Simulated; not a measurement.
# Band gap of CsH (rocksalt (001) film, 5 layers) from density functionals to GW

Aim: the gap of CsH (rocksalt (001) film, 5 layers) at several levels of theory on one structure, with the time that each takes.

Main program and level: unnamed code; density functionals, hybrids and G0W0, plane waves, PAW.

### Step 1. The structure

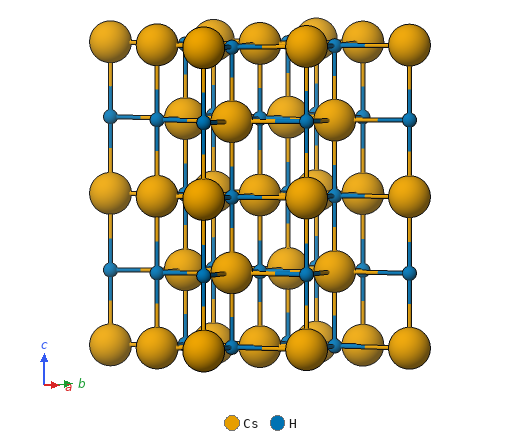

The starting structure, seen from the side, with the c axis up (caesium orange, hydrogen blue). 2×2×1 cells are drawn. Some periodic images of atoms are drawn too.

The cell holds 10 atoms: 5 Cs and 5 H. Its edges and angles: a = 4.509 Å, b = 4.509 Å, c = 47.400 Å, α = 90.0°, β = 90.0°, γ = 90.0°. It derives from CsH. Vacuum lies along c.

As a file:

```cif
data_structure
_symmetry_space_group_name_H-M 'P 1'
_symmetry_Int_Tables_number 1
_cell_length_a 4.5085
_cell_length_b 4.5085
_cell_length_c 47.4000
_cell_angle_alpha 90.000
_cell_angle_beta 90.000
_cell_angle_gamma 90.000
_cell_volume 963.49
loop_
_atom_site_label
_atom_site_type_symbol
_atom_site_fract_x
_atom_site_fract_y
_atom_site_fract_z
_atom_site_occupancy
Cs1 Cs 0.00000 0.00000 0.37230 1
H2 H 0.50000 0.50000 0.37351 1
Cs3 Cs 0.50000 0.50000 0.43625 1
H4 H 0.00000 0.00000 0.43545 1
Cs5 Cs 0.00000 0.00000 0.50000 1
H6 H 0.50000 0.50000 0.50000 1
Cs7 Cs 0.50000 0.50000 0.56375 1
H8 H 0.00000 0.00000 0.56455 1
Cs9 Cs 0.00000 0.00000 0.62770 1
H10 H 0.50000 0.50000 0.62649 1
```

The structure was relaxed with LDA (ions only). The runs that relaxed it are not among those shown. Spin-orbit coupling is left out unless a step names it. The default PAW set here is soft_2. Its files were made with PBE. The Coulomb interaction is cut off across the vacuum.

### Step 2. LDA on the 4×4×1 mesh

The cheap functional maps the bands first; the places of the edges decide which points the dearer methods must see.

This step: DFT, LDA, plane waves, PAW.

The input, input.yaml:

```yaml
crystal:
  lattice:
    - [4.5085128368, 0.0, 0.0]
    - [0.0, 4.5085128368, 0.0]
    - [0.0, 0.0, 47.4]
  atoms:
    - { symbol: Cs, position: [0.0, 0.0, 0.3722986079] }
    - { symbol: H, position: [0.5, 0.5, 0.3735148479] }
    - { symbol: Cs, position: [0.5, 0.5, 0.4362516392] }
    - { symbol: H, position: [0.0, 0.0, 0.4354455591] }
    - { symbol: Cs, position: [0.0, 0.0, 0.5] }
    - { symbol: H, position: [0.5, 0.5, 0.5] }
    - { symbol: Cs, position: [0.5, 0.5, 0.5637483608] }
    - { symbol: H, position: [0.0, 0.0, 0.5645544409] }
    - { symbol: Cs, position: [0.0, 0.0, 0.6277013921] }
    - { symbol: H, position: [0.5, 0.5, 0.6264851521] }
  periodic: [true, true, false]
kpoints:
  mp_grid: { grid: [4, 4, 1] }
  band_path:
    path: [[0, 0, 0], [0.5, 0, 0], [0.5, 0.5, 0], [0, 0.5, 0], [0, 0, 0]]
    npoints: 10
hamiltonian:
  xc: lda
scf:
  occupations: { method: fermi_dirac, width: 0.02 }
  n_extra_bands: 7
output:
  eigenvalues: true
  forces: true
  stress: true
  write_density: true
  write_potential: true
  elf: true
  volumetric_format: npy
```

Run with:

```
dft run input.yaml --threads 4 --pin off --max-ram 17510MiB --backend cpu --events-out ev --progress --plain --runs-dir out
```

Numbers of over 12 decimals in the logs are rounded to 6 here.

The log of the run:

```text
scf.n_extra_bands = 7 over 25 filled bands (N_el = 50.0): the run solves 32 bands
Engine: dft, aarch64-unknown-linux-gnu
Pseudopotentials: kind: paw
Pseudopotential: Cs, paw, valence charge 9, recommended cutoff 420 eV (normal), Cs.paw
Pseudopotential: H, paw, valence charge 1, recommended cutoff 420 eV (normal), H.paw
Functional definition: SPW92
  exchange = slater_x
  correlation = pw_c
Crystal: 10 atoms, lattice volume = 963.485 Å³
Basis set: ecut = 420 eV, 18927 PW (Γ)
Bands: 32, of which v1, the nominal top of the filled ones, is band 25 counted from 1 (24 counted from 0)
Symmetry: 16 space group operations
Space group: P4/mmm (ITA 123), of the structure as read, at distance tolerance 9.9e-5 Å
k-points: 6 of 16
Non-local potential: Cs, projectors of the file, l = 0: 3, l = 1: 2, l = 2: 2, l = 3: 2
Non-local potential: H, projectors of the file, l = 0: 2, l = 1: 1
PAW form: soft (Blöchl's): semilocal exchange-correlation on the pseudo side does not see the compensation charge
PAW frozen core: Cs, regenerated for the run's functional, and the local potential with it (the file was generated under x = pbe(κ = 0.804, μ = 0.219515), c = pbe(β = 0.066725))
PAW one-centre angular grid: Cs, 194 points (default); XC on 64 Gauss nodes
PAW one-centre angular grid: H, 110 points (default); XC on 64 Gauss nodes
Initial density: superposition of atomic densities (neutral atoms: chi_scale 0, normalization atom), corrected by the library's trained network
Initial wavefunctions: pseudopotential atomic-orbital guess
Functional: x = slater, c = lda
SCF iter   1: F=—  HF=-27604.188403 eV  |F-HF|=—  |Δ(HF+E_count)|=         —  Δρ=4.39e-3  dr2=2.08e-1  ethr=1.77e-3  ⟨swp⟩=23.7  Hψ=1884  notcnv=0
preconditioner: auto → Resta (q_TF=auto, 1.666 Å⁻¹)  ε∞=1.6  [insulator: Δε(μ)=1.645 eV  Ē_g=9.663 eV  σ=0.020 eV  W_gap=1.00  n_scr=76 (ndim 8)  ℏωp=7.6 eV  f_vac=0.656  D(μ)=0.00/eV (n_scr^D=0)  ε∞_Penn≈1.6  vacuum switching on, ρ_ref=6.8e-3 e/Å³]
SCF iter   2: F=—  HF=-27604.120970 eV  |F-HF|=—  |Δ(HF+E_count)|=   6.74e-2  Δρ=1.16e-3  dr2=1.20e-2  ethr=4.16e-4  ⟨swp⟩=3.0  Hψ=311  notcnv=0  defer=9
SCF iter   3: F=—  HF=-27604.119314 eV  |F-HF|=—  |Δ(HF+E_count)|=   1.66e-3  Δρ=2.52e-4  dr2=7.17e-4  ethr=2.40e-5  ⟨swp⟩=4.0  Hψ=411  notcnv=0  defer=12
SCF iter   4: F=—  HF=-27604.119442 eV  |F-HF|=—  |Δ(HF+E_count)|=   1.28e-4  Δρ=8.01e-5  dr2=5.98e-5  ethr=1.43e-6  ⟨swp⟩=3.2  Hψ=444  notcnv=0  defer=12
SCF iter   5: F=—  HF=-27604.119535 eV  |F-HF|=—  |Δ(HF+E_count)|=   9.27e-5  Δρ=2.07e-5  dr2=4.42e-6  ethr=1.20e-7  ⟨swp⟩=2.8  Hψ=347  notcnv=0  defer=12
SCF iter   6: F=—  HF=-27604.119535 eV  |F-HF|=—  |Δ(HF+E_count)|=   1.21e-7  Δρ=1.07e-5  dr2=2.70e-6  ethr=8.84e-9  ⟨swp⟩=3.2  Hψ=370  notcnv=0  defer=12
SCF iter   7: F=—  HF=-27604.119534 eV  |F-HF|=—  |Δ(HF+E_count)|=   8.94e-7  Δρ=3.45e-6  dr2=2.33e-7  ethr=5.41e-9  ⟨swp⟩=2.2  Hψ=290  notcnv=0  defer=12
SCF iter   8: F=-27604.119534 eV  HF=-27604.119534 eV  |F-HF|=3.79e-9  |Δ(HF+E_count)|=   9.47e-8  Δρ=4.64e-7  dr2=5.11e-9  ethr=2.00e-10  ⟨swp⟩=38.2  Hψ=2040  notcnv=0
SCF 1 converged in 8 iterations: F = -27604.119534 eV  dr2 = 5.11e-9
[...]
NSCF: frozen V_eff on 41 k-points
WARN: The output density's exchange-correlation potential varies sharply where the density is thin. Do not read a vacuum level from v_tot or v_xc, or from such a field of the output density. On a cell that repeats whose density bears no net charge and no dipole along the vacuum's axis use v_es (v_loc + v_h of the components); under efield.dipole_correction with no amplitude use v_es + v_field, which holds any externa [...]
SCF converged after 8 iterations
Free energy (F): -27604.119534 eV
Harris-Foulkes:  -27604.119534 eV  (|F-HF|=3.79e-9)
Internal energy: -27604.119534 eV  (E = F + TS)
E sigma→0 (E₀):  -27604.119534 eV
Fermi energy:    -2.337689 eV
--- Per-component energies (eV) ---
  E_band       = -640.533817
  E_kinetic    = 774.451695
  E_local      = -77850.016284  (includes V_loc(G=0)·N_el)
  E_nonlocal   = 168.903572
  E_hartree    = 38536.544911
  E_xc         = -906.624333
  E_vxc        = -688.644243  (∫ρ·V_xc dr)
  E_paw        = -24516.402825  (= ΣΔE_a)
  E_vpaw       = -118.322032  (= ΣTr[D̂ρ^β])
  E_aug_tail   = -0.005068  (compensation charges beyond the density's cutoff)
  E_ewald      = 36187.676018
  E_core_change = 1.352781  (= ΣΔE_core)
  E_smearing   = -0.000000  (= −TS)
  E_closure    = 0.000000  (closes the sum)
  Σ components = -27604.119534   (vs F -27604.119534, Δ=0.00e0)
--- Forces (eV/Å), atoms counted from 1 ---
  atom   1  Cs     0.00000000     0.00000000    -0.00168976
  atom   2  H      0.00000000     0.00000000    -0.00220837
  atom   3  Cs     0.00000000     0.00000000    -0.00071450
  atom   4  H      0.00000000     0.00000000    -0.00139837
  atom   5  Cs    -0.00000000     0.00000000     0.00000000
  atom   6  H      0.00000000     0.00000000     0.00000000
  atom   7  Cs     0.00000000     0.00000000     0.00071450
  atom   8  H      0.00000000     0.00000000     0.00139837
  atom   9  Cs     0.00000000     0.00000000     0.00168976
  atom  10  H      0.00000000     0.00000000     0.00220837
  max |Σ_I F_I| component: 4.34e-19 eV/Å
--- 2D stress c σ (N/m, compression-positive) ---
       -2.222931       0.000000       0.000000
        0.000000      -2.222931       0.000000
        0.000000       0.000000       0.000000
  P = ½ c Tr σ = -2.2229 N/m
--- Band table (eV; the first three rows and the last of 6) ---
  k-point 0: bands = [... 21 lower, -4.7754, -4.6592, -4.4149, -4.3951, -0.7325 (-0.7338°), -0.7321 (-0.7334°), -0.6257 (-0.6257°), -0.2606 (-0.2605°), ... 3 higher]
  k-point 1: bands = [... 21 lower, -4.2560, -4.2539, -3.9755, -3.9156, -0.6931 (-0.6932°), -0.6283 (-0.6285°), -0.4671 (-0.4671°), -0.1975 (-0.1983°), ... 3 higher]
  k-point 2: bands = [... 21 lower, -3.8718, -3.6039, -3.4789, -3.3141, -1.3571, -1.3277, -0.8769, -0.8331, ... 3 higher]
  k-point 5: bands = [... 21 lower, -4.6162, -4.3290, -4.2161, -4.0591, -0.4287, -0.4287, -0.0096, -0.0096, ... 3 higher]
  ° read free of the cell's end (the report's vacuum.weakly_bound_levels)
```

Wall time 17 s (4 threads of Arm Neoverse V2, shared host); peak memory 1.4 GiB; 62 s of CPU time.

Reading the cycles: dr2 is the Hartree energy of the density residual (eV), the measure of convergence; HF is the Harris–Foulkes estimate of the energy, which meets the free energy F at convergence.

This step gave:

- filled bands: 25
- gap: 1.957 eV
- valence top at: X
- conduction bottom at: X
- least direct gap: 1.957 eV
- cell height: 47.40 Å
- thickness between outer atoms: 12.11 Å
- ionisation potential (top face): 3.314 eV
- electron affinity (top face): 1.357 eV

The gap is direct, at (0.500, 0.000, 0.000).

### Step 3. LDA+SOC on the 4×4×1 mesh

Spin-orbit coupling can split or shift the edges; a non-collinear run measures by how much.

This step: DFT, LDA with spin-orbit coupling, plane waves, PAW.

input.yaml: that of step 2 with these lines changed.

```diff
@@ -20,4 +20,4 @@
   band_path:
-    path: [[0, 0, 0], [0.5, 0, 0], [0.5, 0.5, 0], [0, 0.5, 0], [0, 0, 0]]
-    npoints: 10
+    path: [[0.0, 0.0, 0.0], [0.5, 0.0, 0.0], [0.5, 0.5, 0.0], [0.0, 0.5, 0.0]]
+    npoints: 1
 hamiltonian:
@@ -25,4 +25,7 @@
 scf:
-  occupations: { method: fermi_dirac, width: 0.02 }
-  n_extra_bands: 7
+  occupations: { method: fixed }
+  n_extra_bands: 14
+magnetization:
+  noncollinear: true
+  spin_orbit: true
 output:
```

The log of the run:

```text
[...]
non-collinear run that drives no moment, with spin-orbit: no starting moment large enough to seed its density (crystal.atoms[].spin), no starting occupations that ask for one, no magnetisation constraint and no magnetic field, so the semilocal B_xc is pinned to zero
Crystal: 10 atoms, lattice volume = 963.485 Å³
Basis set: ecut = 420 eV, 18927 PW (Γ)
Bands: 64, of which v1, the nominal top of the filled ones, is band 50 counted from 1 (49 counted from 0)
Symmetry: 16 space group operations + 16 with time reversal
[...]
k-points: 6 of 16
Projection manifold: j_resolved (fully-relativistic pseudo-atomic orbitals)
[...]
atom   9  Cs     0.00000000     0.00000000     0.00103594
  atom  10  H      0.00000000     0.00000000     0.00153522
  max |Σ_I F_I| component: 3.45e-31 eV/Å
--- 2D stress c σ (N/m, compression-positive) ---
       -2.234770       0.000000       0.000000
        0.000000      -2.234770       0.000000
        0.000000       0.000000       0.000000
  P = ½ c Tr σ = -2.2348 N/m
--- Band table (eV; the first three rows and the last of 6) ---
  k-point 0: bands = [... 46 lower, -4.4161, -4.4161, -4.3951, -4.3951, -0.7353 (-0.7366°), -0.7353 (-0.7366°), -0.7348 (-0.7361°), -0.7348 (-0.7361°), ... 10 higher]
  k-point 1: bands = [... 46 lower, -3.9768, -3.9768, -3.9156, -3.9156, -0.6963 (-0.6964°), -0.6963 (-0.6964°), -0.6290 (-0.6292°), -0.6290 (-0.6292°), ... 10 higher]
  k-point 2: bands = [... 46 lower, -3.4803, -3.4803, -3.3148, -3.3148, -1.3573, -1.3573, -1.3279, -1.3279, ... 10 higher]
  k-point 5: bands = [... 46 lower, -4.2188, -4.2188, -4.0620, -4.0620, -0.4342, -0.4342, -0.4267, -0.4267, ... 10 higher]
  ° read free of the cell's end (the report's vacuum.weakly_bound_levels)
[key lines of the parts left out:]
SCF converged after 8 iterations
Magnetization: |M| = 0.0000 μB,  M = (+0.0000, +0.0000, +0.0000) μB
Free energy (F): -27624.633059 eV
Fermi energy:    -3.314836 eV
```

Wall time 66 s (4 threads); peak memory 3.6 GiB.

This step gave:

```yaml
gap: 1.958 eV
valence_top_at: X
conduction_bottom_at: X
least_direct_gap: 1.958 eV
cell_height: 47.40 Å
thickness_between_outer_atoms: 12.11 Å
ionisation_potential_top_face: 3.315 eV
electron_affinity_top_face: 1.357 eV
```

The gap is that of LDA.

### Step 4. HSE06 on the 4×4×1 mesh

HSE06 mixes in a quarter of exact exchange at short range. Exchange couples all pairs of k points, which makes a full band path dear, so levels are read on the mesh and at chosen points.

This step: DFT, HSE06, plane waves, PAW.

input.yaml: that of step 3 with these lines changed.

```diff
@@ -23,13 +23,8 @@
 hamiltonian:
-  xc: lda
+  xc: hse06
 scf:
   occupations: { method: fixed }
-  n_extra_bands: 14
-magnetization:
-  noncollinear: true
-  spin_orbit: true
+  n_extra_bands: 7
 output:
   eigenvalues: true
-  forces: true
-  stress: true
   write_density: true
```

The log of the run:

```text
[...]
davidson cushion auto → on  (no smearing: the cushion is to keep the highest requested band from converging to the state above it; pin scf.eigensolver.cushion to override)
[...]
k-point 0: bands = [... 21 lower, -5.1048, -5.0881, -4.8134, -4.7540, -0.4995, -0.4987, 0.2917, 0.6243, ... 3 higher]
  k-point 1: bands = [... 21 lower, -4.6759, -4.5919, -4.3686, -4.2744, -0.2028, -0.1934, 0.4193, 0.4926, ... 3 higher]
  k-point 2: bands = [... 21 lower, -4.2835, -4.0125, -3.8737, -3.7221, -0.4698, -0.4507, -0.0268, 0.0065, ... 3 higher]
  k-point 5: bands = [... 21 lower, -5.0463, -4.7523, -4.6288, -4.4754, 0.4871, 0.4871, 0.8850, 0.8850, ... 3 higher]
  the weakly bound empty levels are not read free of the cell's end (exact_exchange)
[key lines of the parts left out:]
Free energy (F): -28459.531372 eV
Fermi energy:    -3.722143 eV
```

Run time: 5.6 min. Hardware: 4 threads; peak memory 3.8 GiB; 22 min of CPU time.

This step gave:

```yaml
gap: 3.223 eV
valence_top_at: X
conduction_bottom_at: Γ
least_direct_gap: 3.252 eV
ionisation_potential_top_face: 3.722 eV
electron_affinity_top_face: 0.4994 eV
```

The gap stands +1.27 eV against LDA, and the conduction bottom moves to Γ.

### Step 5. G0W0@LDA, 4×4×1 mesh, 660 empty bands, screening to 45 eV

G0W0 replaces the xc potential by the self-energy, built once from these orbitals. Only a window of levels is corrected, while the sums run over the empty bands that the input names.

This step: G0W0 on LDA, plane waves, PAW.

input.yaml: that of step 4 with these lines changed.

```diff
@@ -19,15 +19,12 @@
   mp_grid: { grid: [4, 4, 1] }
-  band_path:
-    path: [[0.0, 0.0, 0.0], [0.5, 0.0, 0.0], [0.5, 0.5, 0.0], [0.0, 0.5, 0.0]]
-    npoints: 1
 hamiltonian:
-  xc: hse06
+  xc: lda
 scf:
   occupations: { method: fixed }
-  n_extra_bands: 7
-output:
-  eigenvalues: true
-  write_density: true
-  write_potential: true
-  elf: true
-  volumetric_format: npy
+  convergence: { dr2_threshold: 1.0e-10 }
+gw:
+  n_empty_bands: 660
+  ecut_chi: 45.0
+  qp_bands: [v3, c3]
+  qp_kpoints: band_edges
+  screening: { model: contour_deformation }
```

The log of the run:

```text
[...]
Crystal: 10 atoms, lattice volume = 963.485 Å³
Basis set: ecut = 420 eV, 18927 PW (Γ)
Bands: 35, of which v1, the nominal top of the filled ones, is band 25 counted from 1 (24 counted from 0)
[... 1 set-up line as in the run before ...]
[...]
k-points: 6 of 16
[...]
1    24     -3.9756   -13.2726     2.1404    -9.9883  0.7351    -5.1820    -5.1195  root
[...]
5    25     -4.0591   -13.2084     2.2476    -9.8067  0.7274    -5.2829    -5.2132  root
     5    26     -0.4288    -3.5821    -3.3009    -8.0702  0.8066     0.8082     0.7584  root
     5    27     -0.4288    -3.5821    -3.3009    -8.0702  0.8066     0.8082     0.7584  root
     5    28     -0.0096    -3.7688    -3.2425    -8.2296  0.8027     1.2710     1.2086  root
[key lines of the parts left out:]
SCF converged after 10 iterations
Free energy (F): -27604.119534 eV
Fermi energy:    -3.314176 eV
```

Wall time 7.2 min (4 threads); peak memory 8.9 GiB.

This step gave:

```yaml
bands_summed: 685
plane_waves_in_the_screening_matrix: 703
g0w0_gap_on_the_mesh: 4.173 eV
k_of_the_valence_top: 0, -0.5, 0
k_of_the_conduction_bottom: 0, -0.5, 0
starting_gap_on_the_mesh: 1.957 eV
least_direct_g0w0_gap_on_the_computed_points: 4.173 eV
```

The gap on the mesh goes from 1.96 eV to 4.17 eV, a correction of +2.22 eV. Between the two edge states, bare exchange in place of the xc potential would open the gap by 7.28 eV, and correlation takes back 5.06 eV.

### Step 6. Gap and cost by level

Times are wall times on 4 threads of Arm Neoverse V2, shared host, good to a factor of about two. G0W0 rows are gaps on the mesh, lowered by the amount that the mesh misses the start's edges, a rough step that assumes the same correction there, and left as they are where G0W0 moved an edge. Each GW time includes its own self-consistent start, and the row with a band path holds that path's cost.

```csv
level,mesh,"empty bands, cutoff",gap (eV),least direct gap (eV),time
LDA,4×4×1,-,1.96,1.96,17 s
LDA+SOC,4×4×1,-,1.96,1.96,66 s
HSE06,4×4×1,-,3.22,3.25,5.6 min
G0W0@LDA,4×4×1,"660, 45 eV",4.17,-,7.2 min
```

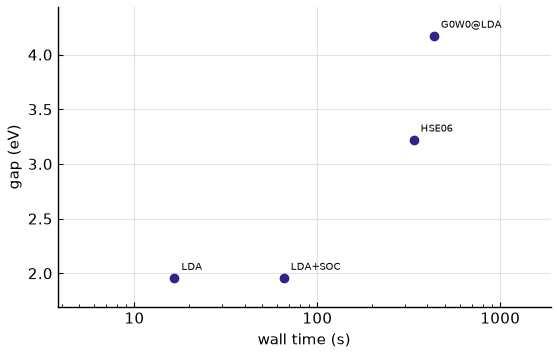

Gap against wall time for each level.

### Step 7. What came out

| Item | Value |
| --- | --- |
| LDA | 1.96 eV |
| LDA+SOC | 1.96 eV |
| HSE06 | 3.22 eV |
| G0W0@LDA | 4.17 eV (685 bands) |
| how G0W0 is read | gap on the mesh, lowered by the amount that the mesh misses the start's edges, a rough step that assumes the same correction there |
| known limits | not at the basis limit; coarse mesh for a sheet; no spin-orbit coupling |

In words: No functional comes within 0.25 eV of G0W0@LDA. Of the functionals, HSE06 lies nearest G0W0@LDA (−0.95 eV). Spin-orbit coupling changes the LDA gap by +0.001 eV; only rows marked SOC hold it. Bands and cutoff are finite, so the gap is not at the basis limit. The miss can reach some tenths of an eV and take either sign; the mesh is an error of its own. In a film the band edges may be surface states, so its gap need not approach the bulk's. At these cutoffs the gaps of films stand short of the band limit, often by tenths of an eV, while the trend with thickness is less touched. The mesh in the plane is coarse for a sheet; gap and any exciton binding can still move on denser ones.

[Paths, hosts, dates, memory and timing lines, banners, echoed tables and standing remarks are left out of the program output.]

[Logs are printed without paths, hosts, clocks, repeated set-up lines and the standing remarks that a program may print on its own settings, such as how far it seeks lower states.]

[Runs of the session that timed out or met a known fault of the program may be left out.]

[Cells called generated may have been cut or substituted from an entry of the Crystallography Open Database or the Materials Project.]

[Hosts, paths, dates, database ids (printed as entryN), source tags and the programs' standing remarks are cut or masked in the printed files.]
